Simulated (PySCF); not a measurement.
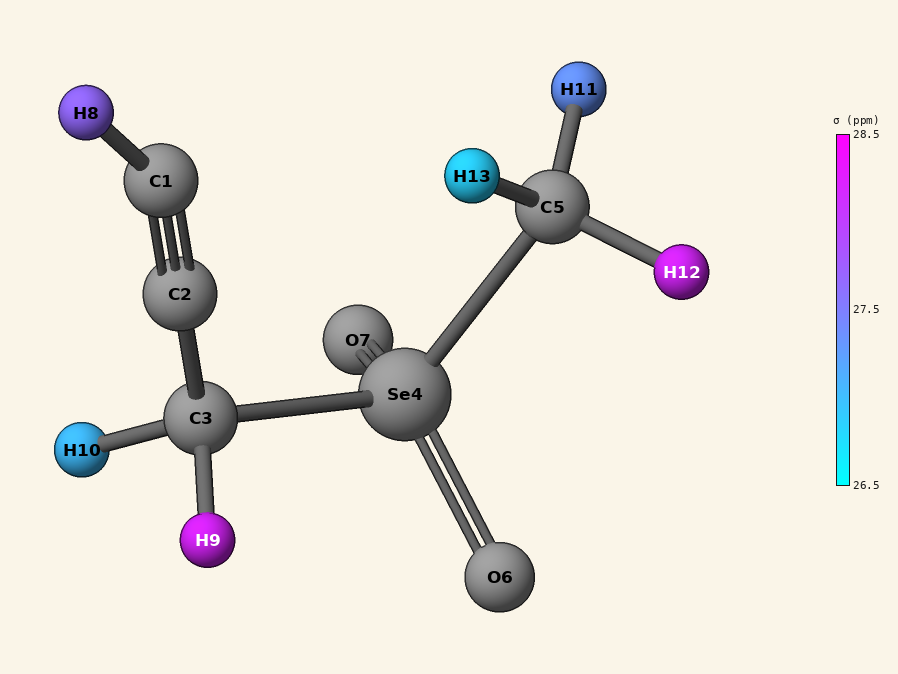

Atoms are coloured by their isotropic NMR shieldings (H only, the others grey). Geometry: a frame of a GFN2-xTB molecular-dynamics simulation, not a minimum. Method: GIAO PBE0/pcSseg-1 NMR shielding, non-relativistic, gas phase (PySCF 2.14.0).

Question: Which H atom is the most shielded (lowest chemical shift)?

Answer: H9 (28.22 ppm).

Question: Which H atom is the least shielded (highest chemical shift)?

Answer: H13 (26.84 ppm).

Question: How wide is the range of H shifts?

Answer: 1.38 ppm.

List the isotropic NMR shieldings of the H atoms.

```csv
atom,σ (ppm)
H8,27.67
H9,28.22
H10,27.01
H11,27.33
H12,28.20
H13,26.84
```

Run time: the PBE0/pcSseg-1 NMR shielding run behind this (13 atoms in its input) took 54 s (wall time) on one thread (processor not recorded).
